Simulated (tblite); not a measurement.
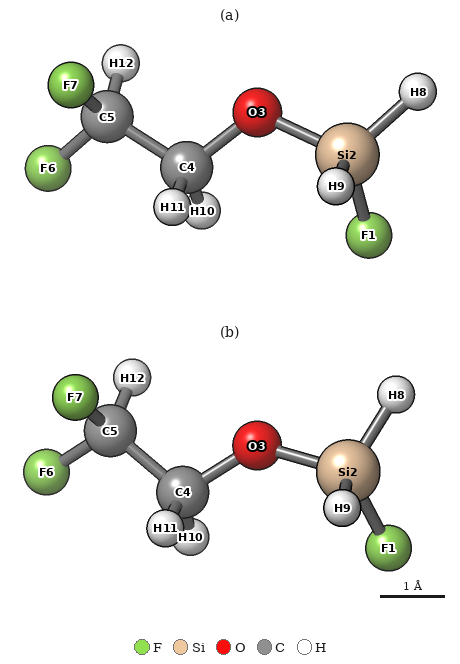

The structure of C2H5F3OSi before (top) and after (bottom) a relaxation, at one scale.

A ball-and-stick model, seen at a tilt.

All numbers below come from tblite 0.8.0, GFN2-xTB geometry optimisation, gas phase. 

> What changed between the two?

H8 moves most after the best rigid fit: 0.43 Å. By element the largest moves are H 0.43 Å, F 0.34 Å, O 0.26 Å, C 0.14 Å, Si 0.05 Å. Among the contacts that change: Si2–H9 1.495 → 1.452 Å, Si2–H8 1.484 → 1.442 Å, O3–C4 1.427 → 1.391 Å, Si2–O3 1.646 → 1.616 Å. Bond angles that change, for instance: Si2–O3–C4 118.7° → 131.4°, H8–Si2–H9 110.5° → 121.2°, O3–Si2–H8 110.7° → 100.3°. After 52 geometry steps the energy has fallen by 0.184 eV. Cost: 0.44 s on 1 thread of Arm Neoverse N1 (shared host).
